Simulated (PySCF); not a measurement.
# C₈H₁₀: a tour of settings, part 2 of 2

PySCF 2.14.0. Atoms count from 0. Earlier steps stand in the parts before.

## (5) Shielding tensors: LC-wPBE/pcSseg-1

What the job is given:

```
{"job": {"kind": "nmr", "xc": "LC-wPBE", "basis": "pcSseg-1", "pop": true, "scf": {"aux": "def2-universal-jkfit"}}, "charge": 0, "multiplicity": 1}
C     -2.206311     2.408163    -0.140699
C     -1.669927     1.338321    -0.238545
C     -1.064587     0.063130    -0.358213
C     -1.996330    -1.095325    -0.577049
C      0.257914    -0.064790    -0.277265
C      1.197618    -1.235120    -0.365072
C      2.372573    -0.258319    -0.165590
C      1.378679     0.914590    -0.070632
H     -2.668469     3.345641    -0.053401
H     -2.560426    -0.955159    -1.498976
H     -2.711262    -1.163320     0.242621
H     -1.438398    -2.025862    -0.640012
H      1.077823    -1.973578     0.428703
H      1.190495    -1.754472    -1.324323
H      2.951876    -0.431675     0.738468
H      3.052017    -0.199596    -1.012835
H      1.471242     1.666163    -0.854542
H      1.356713     1.427525     0.890946
```

Level: GIAO LC-wPBE/pcSseg-1 NMR shielding, non-relativistic, gas phase.

The program printed:

```text
final grid: 143384 points
cycle   1  E = -310.4740077001  dE =  1.686e+00  |g| = 3.069e-01  |ddm| = 4.054e+00
cycle   2  E = -310.5037670503  dE = -2.976e-02  |g| = 1.148e-01  |ddm| = 6.503e-01
cycle   3  E = -310.5068711090  dE = -3.104e-03  |g| = 5.137e-02  |ddm| = 1.951e-01
cycle   4  E = -310.5074797178  dE = -6.086e-04  |g| = 2.329e-02  |ddm| = 8.528e-02
cycle   5  E = -310.5076132053  dE = -1.335e-04  |g| = 4.838e-03  |ddm| = 2.401e-02
cycle   6  E = -310.5076201192  dE = -6.914e-06  |g| = 1.522e-03  |ddm| = 8.293e-03
cycle   7  E = -310.5076210537  dE = -9.345e-07  |g| = 5.513e-04  |ddm| = 2.615e-03
cycle   8  E = -310.5076211808  dE = -1.271e-07  |g| = 1.974e-04  |ddm| = 1.034e-03
cycle   9  E = -310.5076211997  dE = -1.896e-08  |g| = 5.658e-05  |ddm| = 3.042e-04
cycle  10  E = -310.5076212012  dE = -1.433e-09  |g| = 1.245e-05  |ddm| = 1.245e-04
cycle  11  E = -310.5076212013  dE = -1.164e-10  |g| = 5.777e-06  |ddm| = 3.628e-05
converged SCF energy = -310.5076212013

GIAO shielding tensors (ppm)
atom      isotropic    diamagn.    paramagn.     s11        s22        s33       span
  0 C       97.579     259.110    -161.531     35.528     49.783    207.426    171.897
  1 C      102.516     253.982    -151.466     -2.445      0.935    309.057    311.501
  2 C       69.915     260.161    -190.246    -43.679     94.090    159.334    203.014
  3 C      171.291     243.525     -72.234    158.390    166.449    189.036     30.646
  4 C       29.330     257.791    -228.460    -87.922     30.226    145.687    233.609
  5 C      163.236     247.624     -84.388    154.918    157.632    177.158     22.239
  6 C      177.136     254.574     -77.439    168.392    175.897    187.119     18.727
  7 C      161.887     245.569     -83.682    151.870    156.417    177.374     25.504
  8 H       29.149      34.273      -5.124     24.895     25.298     37.254     12.359
  9 H       30.067      26.976       3.091     26.143     27.869     36.187     10.044
 10 H       30.071      27.536       2.535     26.108     27.934     36.171     10.063
 11 H       30.079      30.341      -0.262     25.127     30.497     34.614      9.487
 12 H       29.081      30.429      -1.347     24.979     28.198     34.066      9.088
 13 H       29.089      30.129      -1.040     24.966     28.218     34.084      9.118
 14 H       29.794      30.337      -0.543     26.635     26.793     35.953      9.318
 15 H       29.788      30.131      -0.344     26.649     26.805     35.909      9.260
 16 H       28.978      29.813      -0.835     24.842     28.290     33.801      8.959
 17 H       28.975      30.049      -1.074     24.854     28.268     33.804      8.949
```

Run time: 31 s. Hardware: 1 thread of AMD EPYC 9R14, shared host; peak memory 0.9 GiB.

Shifts follow as δ = σ(reference) − σ, with reference shieldings (ppm) from runs at the same level and on the same kind of geometry: 1H TMS 31.78, 13C TMS 191.0. The references are single molecules in the gas phase. Atoms listed in one row are averaged.

| atoms | environment | σ (ppm) | δ (ppm) |
| --- | --- | --- | --- |
| C4 | fully substituted alkene carbon | 29.3 | 161.7 |
| C2 | fully substituted alkene carbon | 69.9 | 121.1 |
| C0 | terminal alkyne carbon | 97.6 | 93.4 |
| C1 | alkyne carbon | 102.5 | 88.5 |
| C7 | allylic sp3 CH2 | 161.9 | 29.1 |
| C5 | allylic sp3 CH2 | 163.2 | 27.8 |
| C3 | allylic methyl carbon | 171.3 | 19.7 |
| C6 | sp3 CH2 in a ring | 177.1 | 13.9 |
| H16, H17 | hydrogen on an allylic sp3 CH2 | 28.98 | 2.80 |
| H12, H13 | hydrogen on an allylic sp3 CH2 | 29.09 | 2.69 |
| H8 | hydrogen on a terminal alkyne carbon | 29.15 | 2.63 |
| H14, H15 | hydrogen on an sp3 CH2 in a ring | 29.79 | 1.99 |
| H9, H10, H11 | hydrogen on an allylic methyl carbon | 30.07 | 1.71 |

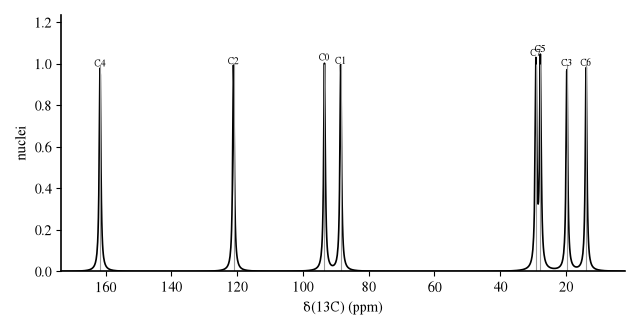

13C lines at the computed shifts, without couplings. Lines are broadened to a width of 0.59 ppm (Lorentzian).

Charges from the same density, by scheme (e):

| atoms | Mulliken | IAO | Hirshfeld | ESP fit |
| --- | --- | --- | --- | --- |
| C0 | -0.37 | -0.25 | -0.12 | -0.47 |
| C1 | 0.31 | -0.02 | -0.04 | 0.05 |
| C2 | -0.30 | -0.04 | -0.01 | -0.03 |
| C3 | -0.11 | -0.42 | -0.12 | -0.37 |
| C4 | -0.27 | 0.03 | 0.02 | 0.07 |
| C5 | -0.13 | -0.28 | -0.07 | -0.06 |
| C6 | -0.23 | -0.26 | -0.07 | -0.24 |
| C7 | -0.09 | -0.28 | -0.08 | -0.05 |

IAO charges:

C0 -0.25; C1 -0.02; C2 -0.04; C3 -0.42; C4 0.03; C5 -0.28; C6 -0.26; C7 -0.28; H8 0.20; H9 0.15; H10 0.15; H11 0.14; H12 0.15; H13 0.15; H14 0.14; H15 0.14; H16 0.15; H17 0.15

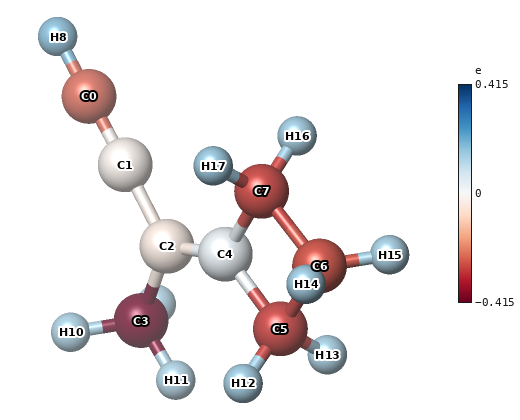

IAO charges, as colours on the atoms.

Mayer bond orders: C0–C1 2.48, C1–C2 1.06, C2–C3 1.10, C2–C4 1.75, C4–C5 1.06, C5–C6 1.03, C6–C7 1.04, C7–C4 1.06.

Ring of atoms C4, C5, C6, C7: NICS(0) 3.3, NICS(1) -0.5, NICS(1)zz 2.8 ppm (means of both faces). The ring holds saturated atoms, so no π current runs round it: these values come from its σ bonds, any local π bonds and neighbouring rings, and say nothing of aromaticity.

## (6) NMR shieldings: B3LYP/def2-SVP

What the job is given:

```
{"job": {"kind": "nmr", "xc": "B3LYP", "basis": "def2-SVP", "pop": false, "scf": {"max_cycle": 70}}, "charge": 0, "multiplicity": 1}
C     -2.140122     2.335918    -0.136478
C     -1.619829     1.298171    -0.231389
C     -1.032649     0.061236    -0.347467
C     -1.936440    -1.062465    -0.559738
C      0.250177    -0.062846    -0.268947
C      1.161689    -1.198066    -0.354120
C      2.301396    -0.250569    -0.160622
C      1.337319     0.887152    -0.068513
H     -2.588415     3.245272    -0.051799
H     -2.483613    -0.926504    -1.454007
H     -2.629924    -1.128420     0.235342
H     -1.395246    -1.965086    -0.620812
H      1.045488    -1.914371     0.415842
H      1.154780    -1.701838    -1.284593
H      2.863320    -0.418725     0.716314
H      2.960456    -0.193608    -0.982450
H      1.427105     1.616178    -0.828906
H      1.316012     1.384699     0.864218
```

Level: GIAO B3LYP/def2-SVP NMR shielding, non-relativistic, gas phase.

The program printed:

```text
final grid: 143384 points
cycle   1  E = -310.4207706025  dE =  1.639e+00  |g| = 5.202e-01  |ddm| = 5.357e+00
cycle   2  E = -310.4222299197  dE = -1.459e-03  |g| = 5.259e-01  |ddm| = 1.564e+00
cycle   3  E = -310.4967886769  dE = -7.456e-02  |g| = 9.504e-02  |ddm| = 8.406e-01
cycle   4  E = -310.4982892125  dE = -1.501e-03  |g| = 5.609e-02  |ddm| = 1.618e-01
cycle   5  E = -310.4990877980  dE = -7.986e-04  |g| = 1.226e-02  |ddm| = 6.020e-02
cycle   6  E = -310.4991178203  dE = -3.002e-05  |g| = 5.266e-03  |ddm| = 1.822e-02
cycle   7  E = -310.4991249635  dE = -7.143e-06  |g| = 1.318e-03  |ddm| = 7.079e-03
cycle   8  E = -310.4991253863  dE = -4.227e-07  |g| = 1.401e-04  |ddm| = 1.807e-03
cycle   9  E = -310.4991253911  dE = -4.864e-09  |g| = 3.510e-05  |ddm| = 2.389e-04
cycle  10  E = -310.4991253914  dE = -2.598e-10  |g| = 1.453e-05  |ddm| = 6.437e-05
converged SCF energy = -310.4991253914

GIAO shielding tensors (ppm)
atom      isotropic    diamagn.    paramagn.     s11        s22        s33       span
  0 C      117.308     262.210    -144.902     65.745     78.129    208.049    142.305
  1 C      116.176     244.535    -128.359     25.973     27.057    295.497    269.524
  2 C       90.780     263.270    -172.491     -0.344    101.490    171.194    171.538
  3 C      181.123     249.919     -68.796    169.800    176.631    196.937     27.137
  4 C       51.689     252.698    -201.009    -47.551     44.286    158.331    205.882
  5 C      176.155     256.137     -79.983    168.981    172.760    186.724     17.744
  6 C      189.172     259.057     -69.885    179.203    189.995    198.317     19.114
  7 C      175.530     255.155     -79.625    169.249    170.003    187.338     18.089
  8 H       30.674      38.357      -7.683     26.683     27.163     38.176     11.493
  9 H       31.348      29.034       2.314     27.549     29.332     37.164      9.615
 10 H       31.354      30.205       1.148     27.505     29.415     37.141      9.636
 11 H       31.353      34.180      -2.826     26.465     32.074     35.522      9.056
 12 H       30.393      33.486      -3.093     26.244     29.587     35.347      9.103
 13 H       30.401      31.984      -1.583     26.233     29.607     35.362      9.129
 14 H       31.280      31.461      -0.181     28.136     28.437     37.269      9.133
 15 H       31.278      30.149       1.129     28.156     28.447     37.232      9.076
 16 H       30.336      31.681      -1.345     26.233     29.655     35.121      8.888
 17 H       30.335      33.180      -2.845     26.247     29.636     35.123      8.875
```

Run time: 18 s. Hardware: 1 thread of AMD EPYC 9R14, shared host; peak memory 0.72 GiB.

All coordinates were scaled by 0.97, so these values belong to a distorted geometry and are kept out of the summary. Its HOMO lies at -6.09 eV, against -8.95 eV in step 5 (LC-wPBE/pcSseg-1), a different level, so the two don't compare directly.

## (7) Summary of results

This closing draws on all 2 parts.

| quantity | value |
| --- | --- |
| largest coupling of the table (CAM-B3LYP/pcseg-1) | 1J(C,H) C0–H8, 231.4 Hz |
| 13C shifts against TMS (LC-wPBE/pcSseg-1) | 161.7, 121.1, 93.4, 88.5, 29.1, 27.8, 19.7, 13.9 ppm |
| 1H shifts against TMS (LC-wPBE/pcSseg-1, means over atoms taken as alike) | 2.80, 2.69, 2.63, 1.99, 1.71 ppm |
| property runs in this session | 5, of which 2 failed and 1 gave unsound results |

Single values in the summary come from the first sound run of each kind (CAM-B3LYP/pcseg-1; LC-wPBE/pcSseg-1), which need not be the best level. Of the pairs tabulated at CAM-B3LYP/pcseg-1, C0–H8 couples most strongly (231.4 Hz; Fermi contact 233.2 Hz). Couplings across rotatable bonds belong to this one conformer; where others are populated, the observed values are averages. At LC-wPBE/pcSseg-1: The widest tensor belongs to C1: span 312 ppm, with a paramagnetic part of -151 ppm. Couplings from bases without tight functions are rough.
